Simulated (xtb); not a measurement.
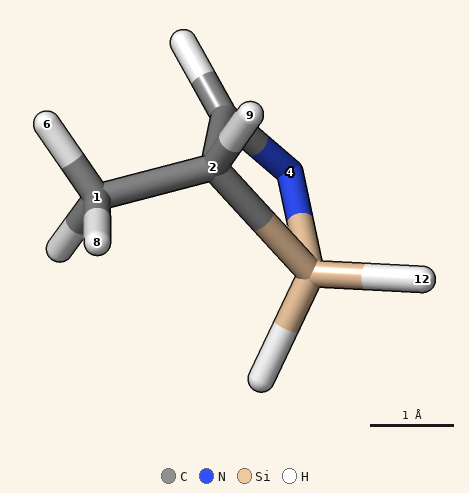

Fig. 1: The starting structure (stick view, seen at a tilt; atoms are numbered from 1 in the order of the input). Bond lengths as drawn: C–C 1.50 to 1.52 Å, C–H 1.08 to 1.09 Å, C–N 1.28 Å, C–Si 1.94 Å, H–Si 1.45 Å and N–Si 1.79 Å.

**Run report: C₃H₇NSi, geometry relaxation (part 1 of 3)**

System: C₃H₇NSi.
Method: GFN2-xTB (xtb 6.7.1).

The geometry comes from this level: GFN2-xTB.

**Input (start.xyz)**
```
12
start
C     -1.146040     0.883960     0.499490
C      0.100770     0.017180     0.529680
C      1.258900     0.548900    -0.252710
N      1.622730    -0.309280    -1.127450
Si     0.329080    -1.466040    -0.697880
H     -0.972670     1.833410     1.007170
H     -1.435920     1.094870    -0.528440
H     -1.973840     0.377150     0.992310
H      0.391020    -0.180770     1.564500
H      1.743680     1.512240    -0.139300
H     -0.703250    -1.585670    -1.714710
H      0.785530    -2.725940    -0.132660
```

Machine: 1 thread of Intel Xeon (Sapphire Rapids), 16 GiB of memory available, shared host.

Run as:
```bash
xtb start.xyz --gfn2 --ohess vtight > start.out
```

**Log**
```
* xtb version 6.7.1
   ID    Z sym.   atoms
    1    6 C      1-3
    2    7 N      4
    3   14 Si     5
    4    1 H      6-12

           -------------------------------------------------
          |                Calculation Setup                |
           -------------------------------------------------

          program call               : xtb start.xyz --gfn2 --ohess vtight
          coordinate file            : start.xyz
          omp threads                :                     1

           -------------------------------------------------
          |                 G F N 2 - x T B                 |
           -------------------------------------------------

      * Hamiltonian:
        H0-scaling (s, p, d)           1.850000    2.230000    2.230000
        zeta-weighting                 0.500000
      * Dispersion:
        s8                             2.700000
        a1                             0.520000
        a2                             5.000000
        s9                             5.000000
      * Repulsion:
        kExp                           1.500000    1.000000
        rExp                           1.000000
      * Coulomb:
        alpha                          2.000000
        third order                    shell-resolved
        anisotropic                    true
        a3                             3.000000
        a5                             4.000000
        cn-shift                       1.200000
        cn-exp                         4.000000
        max-rad                        5.000000

          ...................................................
          :                      SETUP                      :
          :.................................................:
          :  # basis functions                  33          :
          :  # atomic orbitals                  32          :
          :  # shells                           18          :
          :  # electrons                        28          :
          :  max. iterations                   250          :
          :  Hamiltonian                  GFN2-xTB          :
          :  restarted?                      false          :
          :  GBSA solvation                  false          :
          :  PC potential                    false          :
          :  electronic temp.          300.0000000     K    :
          :  accuracy                    1.0000000          :
          :  -> integral cutoff          0.2500000E+02      :
          :  -> integral neglect         0.1000000E-07      :
          :  -> SCF convergence          0.1000000E-05 Eh   :
          :  -> wf. convergence          0.1000000E-03 e    :
          :  Broyden damping             0.4000000          :
          :  net charge                          0          :
          :  unpaired electrons                  0          :
          ...................................................

 iter      E             dE          RMSdq      gap      omega  full diag
   1    -14.7112210 -0.147112E+02  0.535E+00    3.28       0.0  T
   2    -14.7744347 -0.632138E-01  0.247E+00    3.21       1.0  T
   3    -14.7727687  0.166602E-02  0.239E+00    2.88       1.0  T
   4    -14.7879925 -0.152238E-01  0.993E-01    2.97       1.0  T
   5    -14.7869491  0.104338E-02  0.664E-01    2.83       1.0  T
   6    -14.7885230 -0.157390E-02  0.271E-01    2.92       1.0  T
   7    -14.7886212 -0.981775E-04  0.129E-01    2.90       1.0  T
   8    -14.7886669 -0.457295E-04  0.320E-02    2.92       1.0  T
   9    -14.7886682 -0.126856E-05  0.110E-02    2.92       2.6  T
  10    -14.7886684 -0.222494E-06  0.553E-03    2.92       5.2  T
  11    -14.7886685 -0.519225E-07  0.292E-03    2.92       9.9  T
  12    -14.7886685 -0.293710E-07  0.981E-04    2.92      29.4  T
  13    -14.7886685 -0.289099E-08  0.373E-04    2.92      77.3  T

   *** convergence criteria satisfied after 13 iterations ***

         #    Occupation            Energy/Eh            Energy/eV
      -------------------------------------------------------------
         1        2.0000           -0.7486121             -20.3708
       ...           ...                  ...                  ...
         8        2.0000           -0.4818084             -13.1107
         9        2.0000           -0.4617690             -12.5654
        10        2.0000           -0.4440443             -12.0831
        11        2.0000           -0.4430789             -12.0568
        12        2.0000           -0.4313310             -11.7371
        13        2.0000           -0.3878696             -10.5545
        14        2.0000           -0.3584674              -9.7544 (HOMO)
        15                         -0.2512123              -6.8358 (LUMO)
        16                         -0.2078600              -5.6562
        17                         -0.1707498              -4.6463
        18                         -0.1350799              -3.6757
        19                         -0.0644313              -1.7533
       ...                                ...                  ...
        32                          0.7203442              19.6016
      -------------------------------------------------------------
                  HL-Gap            0.1072551 Eh            2.9186 eV
             Fermi-level           -0.3048399 Eh           -8.2951 eV

 SCC (total)                   0 d,  0 h,  0 min,  0.006 sec
 SCC setup                      ...        0 min,  0.000 sec (  1.470%)
 Dispersion                     ...        0 min,  0.000 sec (  0.961%)
 classical contributions        ...        0 min,  0.000 sec (  0.331%)
 integral evaluation            ...        0 min,  0.001 sec ( 15.497%)
 iterations                     ...        0 min,  0.003 sec ( 51.122%)
 molecular gradient             ...        0 min,  0.002 sec ( 29.218%)
 printout                       ...        0 min,  0.000 sec (  1.233%)

         :::::::::::::::::::::::::::::::::::::::::::::::::::::
         ::                     SUMMARY                     ::
         :::::::::::::::::::::::::::::::::::::::::::::::::::::
         :: total energy             -14.593147226119 Eh    ::
         :: gradient norm              0.000687808369 Eh/a0 ::
         :: HOMO-LUMO gap              2.918559035680 eV    ::
         ::.................................................::
         :: SCC energy               -14.788660015159 Eh    ::
         :: -> isotropic ES            0.028268738861 Eh    ::
         :: -> anisotropic ES          0.004651699553 Eh    ::
         :: -> anisotropic XC          0.011714459209 Eh    ::
         :: -> dispersion             -0.007293438219 Eh    ::
         :: repulsion energy           0.195512789040 Eh    ::
         :: add. restraining           0.000000000000 Eh    ::
         :: total charge               0.000000000000 e     ::
         :::::::::::::::::::::::::::::::::::::::::::::::::::::

      -----------------------------------------------------------
     |                   =====================                   |
     |                        A N C O P T                        |
     |                   =====================                   |
     |               Approximate Normal Coordinate               |
     |                Rational Function Optimizer                |
      -----------------------------------------------------------
      -----------------------------------------------------------
     |                   =====================                   |
     |                        A N C O P T                        |
     |                   =====================                   |
     |               Approximate Normal Coordinate               |
     |                Rational Function Optimizer                |
      -----------------------------------------------------------

          ...................................................
          :                      SETUP                      :
          :.................................................:
          :   optimization level         verytight          :
          :   max. optcycles                   240          :
          :   ANC micro-cycles                  20          :
          :   degrees of freedom                30          :
          :.................................................:
          :   RF solver                   davidson          :
          :   write xtbopt.log                true          :
          :   linear?                        false          :
          :   energy convergence         0.1000000E-06 Eh   :
          :   grad. convergence          0.2000000E-03 Eh/α :
          :   maxmium RF displ.          1.0000000          :
          :   Hlow (freq-cutoff)         0.1000000E-01      :
          :   Hmax (freq-cutoff)         5.0000000          :
          :   S6 in model hess.         20.0000000          :
          ...................................................

generating ANC from exact Hessian ...
Using Lindh-Hessian (1995)
 Shifting diagonal of input Hessian by    4.1199089274203933E-003
 Lowest  eigenvalues of input Hessian
    0.000000    0.000000    0.000000    0.000000    0.000000    0.000000
    0.010000    0.011327    0.012565    0.018012    0.022751    0.029567
    0.038131    0.051184    0.056123    0.061014    0.072532    0.084791
 Highest eigenvalues
    1.077186    1.115021    1.154846    1.211752    1.462109    1.862072

........................................................................
.............................. CYCLE    1 ..............................
........................................................................

 iter      E             dE          RMSdq      gap      omega  full diag
   1    -14.7886685 -0.147887E+02  0.138E-04    2.92       0.0  T
   2    -14.7886685 -0.493454E-10  0.796E-05    2.92     362.6  T
   3    -14.7886685 -0.342624E-10  0.396E-05    2.92     728.5  T
     SCC iter.                  ...        0 min,  0.001 sec
     gradient                   ...        0 min,  0.002 sec
 * total energy  :   -14.5931472 Eh     change       -0.3819220E-09 Eh
   gradient norm :     0.0006876 Eh/α   predicted     0.0000000E+00 (-100.00%)
   displ. norm   :     0.0057258 α      lambda       -0.9986697E-06
   maximum displ.:     0.0024049 α      in ANC's #5, #4, #3, ...

........................................................................
.............................. CYCLE    2 ..............................
........................................................................

 iter      E             dE          RMSdq      gap      omega  full diag
   1    -14.7888001 -0.147888E+02  0.840E-03    2.92       0.0  T
   2    -14.7888001 -0.711759E-08  0.564E-03    2.92       5.1  T
   3    -14.7888001  0.767430E-08  0.127E-03    2.92      22.8  T
   4    -14.7888001 -0.668446E-08  0.102E-03    2.92      28.4  T
   5    -14.7888001 -0.356898E-08  0.364E-04    2.92      79.3  T
   6    -14.7888001 -0.976996E-11  0.110E-04    2.92     263.3  T
     SCC iter.                  ...        0 min,  0.001 sec
     gradient                   ...        0 min,  0.002 sec
 * total energy  :   -14.5931479 Eh     change       -0.6471451E-06 Eh
   gradient norm :     0.0002339 Eh/α   predicted    -0.4998142E-06 ( -22.77%)
   displ. norm   :     0.0034906 α      lambda       -0.2624777E-06
   maximum displ.:     0.0026252 α      in ANC's #1, #13, #3, ...

........................................................................
.............................. CYCLE    3 ..............................
........................................................................

 iter      E             dE          RMSdq      gap      omega  full diag
   1    -14.7888020 -0.147888E+02  0.426E-03    2.92       0.0  T
   2    -14.7888020 -0.243077E-08  0.252E-03    2.92      11.4  T
   3    -14.7888020  0.140355E-08  0.504E-04    2.92      57.3  T
   4    -14.7888020 -0.166209E-08  0.319E-04    2.92      90.4  T
     SCC iter.                  ...        0 min,  0.001 sec
     gradient                   ...        0 min,  0.002 sec
 * total energy  :   -14.5931479 Eh     change       -0.7283450E-07 Eh
   gradient norm :     0.0002060 Eh/α   predicted    -0.1307841E-06 (  79.56%)
   displ. norm   :     0.0016550 α      lambda       -0.1068756E-06
   maximum displ.:     0.0009423 α      in ANC's #2, #5, #3, ...

........................................................................
.............................. CYCLE    4 ..............................
........................................................................
```

Run time: the xtb run behind this (12 atoms in its input) took 0.32 s (wall time) on one thread of Intel Xeon Platinum 8488C (Sapphire Rapids). The machine was shared, so the time is rough.
